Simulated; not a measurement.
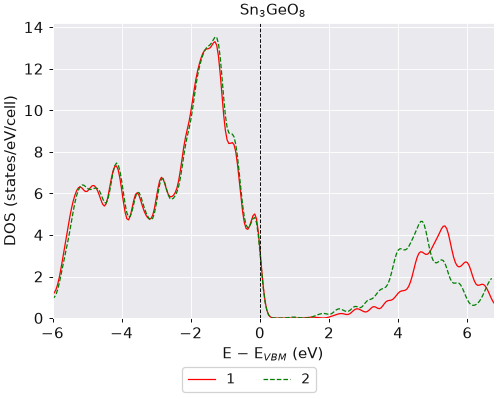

Total densities of states of Sn₃GeO₈, space group Pmm2, 12 atoms in the cell, tetragonal host type, by two methods on the same cell. The curves are built from the levels of the k mesh with Gaussians 0.3 eV wide, which also blur the band edges. Each is counted from its own valence-band top.

Q: Which curve is which? The methods: PBE+SOC, r2SCAN.

A: 1 is r2SCAN; 2 is PBE+SOC. r2SCAN gives a gap of 1.51 eV and PBE+SOC gives a gap of 0.97 eV.

Settings. r2SCAN: DFT, r2SCAN, plane waves, PAW, no spin polarisation, 8×4×4 k mesh, 500 eV cutoff. PBE+SOC: DFT, PBE with spin-orbit coupling, plane waves, PAW, 8×4×4 k mesh, 420 eV cutoff, Fermi-Dirac smearing of 0.02 eV.

Timing: of two timed runs behind this (inputs of 12 atoms), the shorter took 18 s of wall time and the longer 31 s, on one NVIDIA H100 GPU, with 2 threads of AMD EPYC 7R13 (Zen 3). The machines were shared, and the program was a development build.
